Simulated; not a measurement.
Molecular dynamics of BH4OF (part 1 of 5)

BH4OF, computed with RKS CAM-B3LYP-D4/6-31G*.

It belongs to a series of runs on one base structure; here: dynamics from the highest image of the converged band. Figures and captions count atoms from 1; the log counts them from 0 in places.

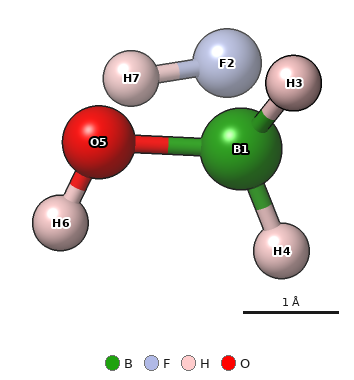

**Figure 1.** The starting structure (ball-and-stick view, seen at a tilt; atoms are numbered from 1 in the order of the input). Bond lengths as drawn: B–H 1.19 Å, B–O 1.50 Å, F–H 1.10 Å and H–O 0.97 Å.

Input file
```yaml
crystal:
  periodic: [false, false, false]
  atoms:
    - { symbol: B, position_ang: [0.0725, -0.27258, -0.065713] }
    - { symbol: F, position_ang: [-0.01439, 0.087769, 1.553465] }
    - { symbol: H, position_ang: [1.12583, 0.133043, -0.441357] }
    - { symbol: H, position_ang: [-0.953623, 0.070891, -0.571769] }
    - { symbol: O, position_ang: [0.110006, -1.714671, 0.348142] }
    - { symbol: H, position_ang: [-0.732383, -2.153357, 0.159989] }
    - { symbol: H, position_ang: [0.033859, -1.004695, 1.461843] }
basis:
  gaussian: { orbitals: "6-31G*" }
hamiltonian:
  xc: cam_b3lyp
  dispersion: d4
md:
  timestep: 0.5
  n_steps: 200
  ensemble: nve
  temperature: 100.0
  initial_velocities: maxwell_boltzmann
  seed: 6707
```

Command:
```bash
dft run input.yaml --threads 1 --pin off --max-ram 2048MiB --backend cpu --events-out ev --progress --plain --runs-dir out
```

Output
```
Engine: dft, aarch64-unknown-linux-gnu
Functional definition: CAM-B3LYP
  parameter alpha = 0.19
  parameter beta = 0.46
  parameter omega = 0.33/bohr
  parameter ac = 0.81
  exchange = (1 - alpha - beta)*b88_x + beta*b88_x_sr(omega) + alpha*exact_x + beta*exact_x_lr(omega)
  correlation = (1 - ac)*vwn5_c + ac*lyp_c
574 factors; integrals over basis functions are off by at most 5.9e-4 eV
203 factors; integrals over basis functions are off by at most 6.0e-7 eV
mean field evaluation 1: about -5500.8454 eV, gradient 4.0e1 eV
mean field evaluation 2: about -5500.3697 eV, gradient 4.5e1 eV
mean field evaluation 4: about -5503.4744 eV, gradient 1.9e0 eV
mean field evaluation 8: about -5503.4728 eV, gradient 1.0e-2 eV
mean field -5503.47282828 eV, -202.2488960516 hartree, gradient 5.1e-5 eV, S^2 0.000000; 0 other end points of the search recorded, 0 dependent functions left out
the calculation of the forces begins
reference -5503.47290877 eV, -202.2488990096 hartree; 13, 13 occupied and 40, 40 virtual orbitals, 574 factors
md step     0: t =     0.00 fs  T =   100.0 K  F+E_penalty+E_count = -5503.52330807 eV  E_kin = 0.064630 eV  conserved = -5503.45867807 eV  (22 SCF iters)
these checks for a lower state are left out or cut short: starts, cluster_reference, orbital_swaps, neighbouring_geometries, increment
574 factors; integrals over basis functions are off by at most 5.9e-4 eV
203 factors; integrals over basis functions are off by at most 6.0e-7 eV
mean field evaluation 16: about -5503.4724 eV, gradient 4.7e-2 eV
mean field -5503.47238470 eV, -202.2488797503 hartree, gradient 7.7e-5 eV, S^2 0.000000; 0 other end points of the search recorded, 0 dependent functions left out
the calculation of the forces begins
reference -5503.47246525 eV, -202.2488827103 hartree; 13, 13 occupied and 40, 40 virtual orbitals, 574 factors
md step     1: t =     0.50 fs  T =    99.3 K  F+E_penalty+E_count = -5503.52287072 eV  E_kin = 0.064189 eV  conserved = -5503.45868153 eV  (25 SCF iters)
[... from here on the SCF iterations and repeated set-up lines of each step are left out, up to the last step ...]
md step     2: t =     1.00 fs  T =    97.1 K  F+E_penalty+E_count = -5503.52143973 eV  E_kin = 0.062770 eV  conserved = -5503.45867022 eV  (25 SCF iters)
md step     3: t =     1.50 fs  T =    93.7 K  F+E_penalty+E_count = -5503.51924012 eV  E_kin = 0.060589 eV  conserved = -5503.45865133 eV  (25 SCF iters)
md step     4: t =     2.00 fs  T =    89.7 K  F+E_penalty+E_count = -5503.51661789 eV  E_kin = 0.057984 eV  conserved = -5503.45863374 eV  (25 SCF iters)
md step     5: t =     2.50 fs  T =    85.5 K  F+E_penalty+E_count = -5503.51390043 eV  E_kin = 0.055277 eV  conserved = -5503.45862314 eV  (25 SCF iters)
md step     6: t =     3.00 fs  T =    81.5 K  F+E_penalty+E_count = -5503.51130599 eV  E_kin = 0.052687 eV  conserved = -5503.45861915 eV  (25 SCF iters)
md step     7: t =     3.50 fs  T =    77.9 K  F+E_penalty+E_count = -5503.50894411 eV  E_kin = 0.050327 eV  conserved = -5503.45861688 eV  (25 SCF iters)
md step     8: t =     4.00 fs  T =    74.7 K  F+E_penalty+E_count = -5503.50688574 eV  E_kin = 0.048274 eV  conserved = -5503.45861157 eV  (25 SCF iters)
md step     9: t =     4.50 fs  T =    72.2 K  F+E_penalty+E_count = -5503.50523623 eV  E_kin = 0.046634 eV  conserved = -5503.45860196 eV  (25 SCF iters)
md step    10: t =     5.00 fs  T =    70.5 K  F+E_penalty+E_count = -5503.50415201 eV  E_kin = 0.045560 eV  conserved = -5503.45859225 eV  (25 SCF iters)
md step    11: t =     5.50 fs  T =    69.9 K  F+E_penalty+E_count = -5503.50378244 eV  E_kin = 0.045194 eV  conserved = -5503.45858877 eV  (25 SCF iters)
md step    12: t =     6.00 fs  T =    70.5 K  F+E_penalty+E_count = -5503.50417703 eV  E_kin = 0.045581 eV  conserved = -5503.45859607 eV  (25 SCF iters)
md step    13: t =     6.50 fs  T =    72.1 K  F+E_penalty+E_count = -5503.50521776 eV  E_kin = 0.046604 eV  conserved = -5503.45861405 eV  (25 SCF iters)
md step    14: t =     7.00 fs  T =    74.2 K  F+E_penalty+E_count = -5503.50662249 eV  E_kin = 0.047985 eV  conserved = -5503.45863725 eV  (25 SCF iters)
md step    15: t =     7.50 fs  T =    76.4 K  F+E_penalty+E_count = -5503.50802989 eV  E_kin = 0.049373 eV  conserved = -5503.45865676 eV  (25 SCF iters)
md step    16: t =     8.00 fs  T =    78.1 K  F+E_penalty+E_count = -5503.50913836 eV  E_kin = 0.050475 eV  conserved = -5503.45866346 eV  (25 SCF iters)
md step    17: t =     8.50 fs  T =    79.2 K  F+E_penalty+E_count = -5503.50984864 eV  E_kin = 0.051197 eV  conserved = -5503.45865157 eV  (25 SCF iters)
md step    18: t =     9.00 fs  T =    80.0 K  F+E_penalty+E_count = -5503.51035308 eV  E_kin = 0.051731 eV  conserved = -5503.45862169 eV  (25 SCF iters)
md step    19: t =     9.50 fs  T =    81.3 K  F+E_penalty+E_count = -5503.51112455 eV  E_kin = 0.052543 eV  conserved = -5503.45858193 eV  (25 SCF iters)
md step    20: t =    10.00 fs  T =    83.9 K  F+E_penalty+E_count = -5503.51278716 eV  E_kin = 0.054241 eV  conserved = -5503.45854641 eV  (25 SCF iters)
md step    21: t =    10.50 fs  T =    88.8 K  F+E_penalty+E_count = -5503.51589561 eV  E_kin = 0.057365 eV  conserved = -5503.45853024 eV  (25 SCF iters)
md step    22: t =    11.00 fs  T =    96.2 K  F+E_penalty+E_count = -5503.52070040 eV  E_kin = 0.062157 eV  conserved = -5503.45854329 eV  (25 SCF iters)
md step    23: t =    11.50 fs  T =   105.9 K  F+E_penalty+E_count = -5503.52699814 eV  E_kin = 0.068413 eV  conserved = -5503.45858501 eV  (25 SCF iters)
md step    24: t =    12.00 fs  T =   116.8 K  F+E_penalty+E_count = -5503.53414431 eV  E_kin = 0.075501 eV  conserved = -5503.45864364 eV  (25 SCF iters)
md step    25: t =    12.50 fs  T =   127.7 K  F+E_penalty+E_count = -5503.54124014 eV  E_kin = 0.082540 eV  conserved = -5503.45870009 eV  (25 SCF iters)
md step    26: t =    13.00 fs  T =   137.2 K  F+E_penalty+E_count = -5503.54743262 eV  E_kin = 0.088698 eV  conserved = -5503.45873456 eV  (25 SCF iters)
md step    27: t =    13.50 fs  T =   144.7 K  F+E_penalty+E_count = -5503.55222287 eV  E_kin = 0.093489 eV  conserved = -5503.45873350 eV  (25 SCF iters)
md step    28: t =    14.00 fs  T =   150.0 K  F+E_penalty+E_count = -5503.55567220 eV  E_kin = 0.096977 eV  conserved = -5503.45869525 eV  (25 SCF iters)
md step    29: t =    14.50 fs  T =   154.4 K  F+E_penalty+E_count = -5503.55841782 eV  E_kin = 0.099785 eV  conserved = -5503.45863277 eV  (25 SCF iters)
md step    30: t =    15.00 fs  T =   159.2 K  F+E_penalty+E_count = -5503.56145994 eV  E_kin = 0.102889 eV  conserved = -5503.45857134 eV  (25 SCF iters)
md step    31: t =    15.50 fs  T =   165.9 K  F+E_penalty+E_count = -5503.56576503 eV  E_kin = 0.107226 eV  conserved = -5503.45853904 eV  (23 SCF iters)
md step    32: t =    16.00 fs  T =   175.3 K  F+E_penalty+E_count = -5503.57183437 eV  E_kin = 0.113281 eV  conserved = -5503.45855296 eV  (22 SCF iters)
md step    33: t =    16.50 fs  T =   187.0 K  F+E_penalty+E_count = -5503.57944848 eV  E_kin = 0.120840 eV  conserved = -5503.45860852 eV  (22 SCF iters)
md step    34: t =    17.00 fs  T =   199.7 K  F+E_penalty+E_count = -5503.58774353 eV  E_kin = 0.129063 eV  conserved = -5503.45868042 eV  (22 SCF iters)
md step    35: t =    17.50 fs  T =   211.8 K  F+E_penalty+E_count = -5503.59560140 eV  E_kin = 0.136866 eV  conserved = -5503.45873569 eV  (25 SCF iters)
md step    36: t =    18.00 fs  T =   221.9 K  F+E_penalty+E_count = -5503.60215534 eV  E_kin = 0.143404 eV  conserved = -5503.45875110 eV  (25 SCF iters)
md step    37: t =    18.50 fs  T =   229.7 K  F+E_penalty+E_count = -5503.60715145 eV  E_kin = 0.148428 eV  conserved = -5503.45872323 eV  (25 SCF iters)
md step    38: t =    19.00 fs  T =   235.7 K  F+E_penalty+E_count = -5503.61100683 eV  E_kin = 0.152339 eV  conserved = -5503.45866749 eV  (25 SCF iters)
md step    39: t =    19.50 fs  T =   241.3 K  F+E_penalty+E_count = -5503.61457755 eV  E_kin = 0.155969 eV  conserved = -5503.45860812 eV  (22 SCF iters)
md step    40: t =    20.00 fs  T =   247.9 K  F+E_penalty+E_count = -5503.61878462 eV  E_kin = 0.160218 eV  conserved = -5503.45856670 eV  (23 SCF iters)
md step    41: t =    20.50 fs  T =   256.4 K  F+E_penalty+E_count = -5503.62427521 eV  E_kin = 0.165720 eV  conserved = -5503.45855484 eV  (23 SCF iters)
md step    42: t =    21.00 fs  T =   267.2 K  F+E_penalty+E_count = -5503.63123447 eV  E_kin = 0.172661 eV  conserved = -5503.45857332 eV  (22 SCF iters)
md step    43: t =    21.50 fs  T =   279.7 K  F+E_penalty+E_count = -5503.63936962 eV  E_kin = 0.180755 eV  conserved = -5503.45861468 eV  (22 SCF iters)
md step    44: t =    22.00 fs  T =   293.0 K  F+E_penalty+E_count = -5503.64802868 eV  E_kin = 0.189362 eV  conserved = -5503.45866653 eV  (25 SCF iters)
md step    45: t =    22.50 fs  T =   305.9 K  F+E_penalty+E_count = -5503.65640440 eV  E_kin = 0.197691 eV  conserved = -5503.45871299 eV  (25 SCF iters)
md step    46: t =    23.00 fs  T =   317.3 K  F+E_penalty+E_count = -5503.66378856 eV  E_kin = 0.205051 eV  conserved = -5503.45873759 eV  (25 SCF iters)
md step    47: t =    23.50 fs  T =   326.6 K  F+E_penalty+E_count = -5503.66983033 eV  E_kin = 0.211102 eV  conserved = -5503.45872811 eV  (25 SCF iters)
md step    48: t =    24.00 fs  T =   334.3 K  F+E_penalty+E_count = -5503.67471512 eV  E_kin = 0.216030 eV  conserved = -5503.45868469 eV  (25 SCF iters)
md step    49: t =    24.50 fs  T =   341.2 K  F+E_penalty+E_count = -5503.67914492 eV  E_kin = 0.220520 eV  conserved = -5503.45862530 eV  (25 SCF iters, 3 dispersion substeps)
md step    50: t =    25.00 fs  T =   348.9 K  F+E_penalty+E_count = -5503.68404915 eV  E_kin = 0.225468 eV  conserved = -5503.45858086 eV  (25 SCF iters, 3 dispersion substeps)
md step    51: t =    25.50 fs  T =   358.2 K  F+E_penalty+E_count = -5503.69010996 eV  E_kin = 0.231532 eV  conserved = -5503.45857831 eV  (23 SCF iters, 3 dispersion substeps)
md step    52: t =    26.00 fs  T =   369.4 K  F+E_penalty+E_count = -5503.69735970 eV  E_kin = 0.238738 eV  conserved = -5503.45862162 eV  (23 SCF iters, 3 dispersion substeps)
md step    53: t =    26.50 fs  T =   381.3 K  F+E_penalty+E_count = -5503.70512593 eV  E_kin = 0.246438 eV  conserved = -5503.45868750 eV  (25 SCF iters, 3 dispersion substeps)
md step    54: t =    27.00 fs  T =   392.5 K  F+E_penalty+E_count = -5503.71238547 eV  E_kin = 0.253645 eV  conserved = -5503.45874054 eV  (25 SCF iters, 3 dispersion substeps)
md step    55: t =    27.50 fs  T =   401.6 K  F+E_penalty+E_count = -5503.71830388 eV  E_kin = 0.259549 eV  conserved = -5503.45875531 eV  (25 SCF iters, 3 dispersion substeps)
md step    56: t =    28.00 fs  T =   408.3 K  F+E_penalty+E_count = -5503.72262856 eV  E_kin = 0.263900 eV  conserved = -5503.45872894 eV  (25 SCF iters, 3 dispersion substeps)
md step    57: t =    28.50 fs  T =   413.2 K  F+E_penalty+E_count = -5503.72574449 eV  E_kin = 0.267067 eV  conserved = -5503.45867760 eV  (25 SCF iters, 3 dispersion substeps)
md step    58: t =    29.00 fs  T =   417.5 K  F+E_penalty+E_count = -5503.72843620 eV  E_kin = 0.269812 eV  conserved = -5503.45862411 eV  (25 SCF iters, 3 dispersion substeps)
md step    59: t =    29.50 fs  T =   422.3 K  F+E_penalty+E_count = -5503.73153468 eV  E_kin = 0.272947 eV  conserved = -5503.45858766 eV  (24 SCF iters, 3 dispersion substeps)
md step    60: t =    30.00 fs  T =   428.6 K  F+E_penalty+E_count = -5503.73561071 eV  E_kin = 0.277031 eV  conserved = -5503.45857951 eV  (22 SCF iters, 3 dispersion substeps)
md step    61: t =    30.50 fs  T =   436.6 K  F+E_penalty+E_count = -5503.74079198 eV  E_kin = 0.282190 eV  conserved = -5503.45860232 eV  (22 SCF iters, 3 dispersion substeps)
md step    62: t =    31.00 fs  T =   445.7 K  F+E_penalty+E_count = -5503.74672166 eV  E_kin = 0.288072 eV  conserved = -5503.45864987 eV  (25 SCF iters, 3 dispersion substeps)
md step    63: t =    31.50 fs  T =   454.8 K  F+E_penalty+E_count = -5503.75266516 eV  E_kin = 0.293959 eV  conserved = -5503.45870624 eV  (25 SCF iters, 3 dispersion substeps)
md step    64: t =    32.00 fs  T =   462.7 K  F+E_penalty+E_count = -5503.75777043 eV  E_kin = 0.299023 eV  conserved = -5503.45874732 eV  (25 SCF iters, 3 dispersion substeps)
md step    65: t =    32.50 fs  T =   468.4 K  F+E_penalty+E_count = -5503.76144553 eV  E_kin = 0.302696 eV  conserved = -5503.45874920 eV  (25 SCF iters, 3 dispersion substeps)
md step    66: t =    33.00 fs  T =   471.9 K  F+E_penalty+E_count = -5503.76371800 eV  E_kin = 0.305015 eV  conserved = -5503.45870255 eV  (25 SCF iters, 3 dispersion substeps)
md step    67: t =    33.50 fs  T =   474.6 K  F+E_penalty+E_count = -5503.76535581 eV  E_kin = 0.306730 eV  conserved = -5503.45862540 eV  (25 SCF iters, 3 dispersion substeps)
md step    68: t =    34.00 fs  T =   478.1 K  F+E_penalty+E_count = -5503.76757139 eV  E_kin = 0.309011 eV  conserved = -5503.45856001 eV  (25 SCF iters, 3 dispersion substeps)
md step    69: t =    34.50 fs  T =   484.0 K  F+E_penalty+E_count = -5503.77137308 eV  E_kin = 0.312825 eV  conserved = -5503.45854815 eV  (22 SCF iters, 3 dispersion substeps)
md step    70: t =    35.00 fs  T =   492.6 K  F+E_penalty+E_count = -5503.77693912 eV  E_kin = 0.318339 eV  conserved = -5503.45860030 eV  (22 SCF iters, 3 dispersion substeps)
md step    71: t =    35.50 fs  T =   502.5 K  F+E_penalty+E_count = -5503.78346480 eV  E_kin = 0.324778 eV  conserved = -5503.45868651 eV  (25 SCF iters, 3 dispersion substeps)
md step    72: t =    36.00 fs  T =   511.9 K  F+E_penalty+E_count = -5503.78961607 eV  E_kin = 0.330858 eV  conserved = -5503.45875765 eV  (25 SCF iters, 3 dispersion substeps)
md step    73: t =    36.50 fs  T =   519.1 K  F+E_penalty+E_count = -5503.79427292 eV  E_kin = 0.335494 eV  conserved = -5503.45877899 eV  (25 SCF iters, 3 dispersion substeps)
md step    74: t =    37.00 fs  T =   523.5 K  F+E_penalty+E_count = -5503.79707118 eV  E_kin = 0.338324 eV  conserved = -5503.45874695 eV  (25 SCF iters, 3 dispersion substeps)
md step    75: t =    37.50 fs  T =   525.8 K  F+E_penalty+E_count = -5503.79847575 eV  E_kin = 0.339792 eV  conserved = -5503.45868352 eV  (25 SCF iters, 3 dispersion substeps)
md step    76: t =    38.00 fs  T =   527.4 K  F+E_penalty+E_count = -5503.79945426 eV  E_kin = 0.340835 eV  conserved = -5503.45861967 eV  (22 SCF iters, 3 dispersion substeps)
md step    77: t =    38.50 fs  T =   529.8 K  F+E_penalty+E_count = -5503.80099622 eV  E_kin = 0.342415 eV  conserved = -5503.45858155 eV  (22 SCF iters, 3 dispersion substeps)
md step    78: t =    39.00 fs  T =   534.0 K  F+E_penalty+E_count = -5503.80369615 eV  E_kin = 0.345112 eV  conserved = -5503.45858368 eV  (22 SCF iters, 3 dispersion substeps)
md step    79: t =    39.50 fs  T =   539.8 K  F+E_penalty+E_count = -5503.80751963 eV  E_kin = 0.348893 eV  conserved = -5503.45862628 eV  (22 SCF iters, 3 dispersion substeps)
md step    80: t =    40.00 fs  T =   546.4 K  F+E_penalty+E_count = -5503.81180244 eV  E_kin = 0.353108 eV  conserved = -5503.45869436 eV  (24 SCF iters, 3 dispersion substeps)
md step    81: t =    40.50 fs  T =   552.0 K  F+E_penalty+E_count = -5503.81549815 eV  E_kin = 0.356739 eV  conserved = -5503.45875893 eV  (25 SCF iters, 3 dispersion substeps)
md step    82: t =    41.00 fs  T =   555.2 K  F+E_penalty+E_count = -5503.81763783 eV  E_kin = 0.358852 eV  conserved = -5503.45878597 eV  (25 SCF iters, 3 dispersion substeps)
md step    83: t =    41.50 fs  T =   555.6 K  F+E_penalty+E_count = -5503.81785165 eV  E_kin = 0.359098 eV  conserved = -5503.45875397 eV  (25 SCF iters, 3 dispersion substeps)
md step    84: t =    42.00 fs  T =   553.9 K  F+E_penalty+E_count = -5503.81667840 eV  E_kin = 0.358005 eV  conserved = -5503.45867308 eV  (25 SCF iters, 3 dispersion substeps)
md step    85: t =    42.50 fs  T =   552.1 K  F+E_penalty+E_count = -5503.81538670 eV  E_kin = 0.356799 eV  conserved = -5503.45858807 eV  (22 SCF iters, 3 dispersion substeps)
md step    86: t =    43.00 fs  T =   552.0 K  F+E_penalty+E_count = -5503.81528348 eV  E_kin = 0.356730 eV  conserved = -5503.45855335 eV  (22 SCF iters, 3 dispersion substeps)
md step    87: t =    43.50 fs  T =   554.4 K  F+E_penalty+E_count = -5503.81689598 eV  E_kin = 0.358303 eV  conserved = -5503.45859303 eV  (22 SCF iters, 3 dispersion substeps)
md step    88: t =    44.00 fs  T =   558.5 K  F+E_penalty+E_count = -5503.81961700 eV  E_kin = 0.360937 eV  conserved = -5503.45868037 eV  (22 SCF iters, 3 dispersion substeps)
md step    89: t =    44.50 fs  T =   562.2 K  F+E_penalty+E_count = -5503.82210542 eV  E_kin = 0.363347 eV  conserved = -5503.45875843 eV  (25 SCF iters, 3 dispersion substeps)
md step    90: t =    45.00 fs  T =   563.8 K  F+E_penalty+E_count = -5503.82314314 eV  E_kin = 0.364361 eV  conserved = -5503.45878178 eV  (25 SCF iters, 3 dispersion substeps)
md step    91: t =    45.50 fs  T =   562.6 K  F+E_penalty+E_count = -5503.82233584 eV  E_kin = 0.363593 eV  conserved = -5503.45874250 eV  (25 SCF iters, 3 dispersion substeps)
md step    92: t =    46.00 fs  T =   559.5 K  F+E_penalty+E_count = -5503.82025456 eV  E_kin = 0.361588 eV  conserved = -5503.45866668 eV  (25 SCF iters, 3 dispersion substeps)
md step    93: t =    46.50 fs  T =   556.2 K  F+E_penalty+E_count = -5503.81805454 eV  E_kin = 0.359462 eV  conserved = -5503.45859264 eV  (22 SCF iters, 3 dispersion substeps)
md step    94: t =    47.00 fs  T =   554.4 K  F+E_penalty+E_count = -5503.81688215 eV  E_kin = 0.358330 eV  conserved = -5503.45855198 eV  (22 SCF iters, 3 dispersion substeps)
md step    95: t =    47.50 fs  T =   555.2 K  F+E_penalty+E_count = -5503.81737140 eV  E_kin = 0.358811 eV  conserved = -5503.45856001 eV  (22 SCF iters, 3 dispersion substeps)
md step    96: t =    48.00 fs  T =   558.2 K  F+E_penalty+E_count = -5503.81939403 eV  E_kin = 0.360780 eV  conserved = -5503.45861361 eV  (22 SCF iters, 3 dispersion substeps)
md step    97: t =    48.50 fs  T =   562.3 K  F+E_penalty+E_count = -5503.82210918 eV  E_kin = 0.363417 eV  conserved = -5503.45869211 eV  (25 SCF iters, 3 dispersion substeps)
md step    98: t =    49.00 fs  T =   565.6 K  F+E_penalty+E_count = -5503.82429706 eV  E_kin = 0.365536 eV  conserved = -5503.45876153 eV  (25 SCF iters, 3 dispersion substeps)
md step    99: t =    49.50 fs  T =   566.5 K  F+E_penalty+E_count = -5503.82489889 eV  E_kin = 0.366114 eV  conserved = -5503.45878532 eV  (25 SCF iters, 3 dispersion substeps)
md step   100: t =    50.00 fs  T =   564.5 K  F+E_penalty+E_count = -5503.82357859 eV  E_kin = 0.364835 eV  conserved = -5503.45874378 eV  (25 SCF iters, 3 dispersion substeps)
md step   101: t =    50.50 fs  T =   560.7 K  F+E_penalty+E_count = -5503.82100605 eV  E_kin = 0.362353 eV  conserved = -5503.45865296 eV  (25 SCF iters, 3 dispersion substeps)
md step   102: t =    51.00 fs  T =   557.1 K  F+E_penalty+E_count = -5503.81858762 eV  E_kin = 0.360023 eV  conserved = -5503.45856511 eV  (22 SCF iters, 3 dispersion substeps)
md step   103: t =    51.50 fs  T =   555.7 K  F+E_penalty+E_count = -5503.81766274 eV  E_kin = 0.359124 eV  conserved = -5503.45853857 eV  (22 SCF iters, 3 dispersion substeps)
md step   104: t =    52.00 fs  T =   557.1 K  F+E_penalty+E_count = -5503.81862920 eV  E_kin = 0.360035 eV  conserved = -5503.45859406 eV  (22 SCF iters, 3 dispersion substeps)
md step   105: t =    52.50 fs  T =   560.0 K  F+E_penalty+E_count = -5503.82063864 eV  E_kin = 0.361942 eV  conserved = -5503.45869639 eV  (25 SCF iters, 3 dispersion substeps)
md step   106: t =    53.00 fs  T =   562.2 K  F+E_penalty+E_count = -5503.82212470 eV  E_kin = 0.363344 eV  conserved = -5503.45878098 eV  (25 SCF iters, 3 dispersion substeps)
md step   107: t =    53.50 fs  T =   561.6 K  F+E_penalty+E_count = -5503.82177552 eV  E_kin = 0.362975 eV  conserved = -5503.45880050 eV  (25 SCF iters, 3 dispersion substeps)
md step   108: t =    54.00 fs  T =   557.8 K  F+E_penalty+E_count = -5503.81926351 eV  E_kin = 0.360512 eV  conserved = -5503.45875133 eV  (25 SCF iters, 3 dispersion substeps)
md step   109: t =    54.50 fs  T =   551.8 K  F+E_penalty+E_count = -5503.81532284 eV  E_kin = 0.356657 eV  conserved = -5503.45866616 eV  (25 SCF iters, 3 dispersion substeps)
```

A run of the CAM-B3LYP-D4/6-31G* dynamics calculation behind this (7 atoms in its input) needed 2.5 min of wall time on one thread of Intel Xeon 6975P-C (Granite Rapids), with a peak memory of 0.12 GiB. The host was shared, and the program was a development build.
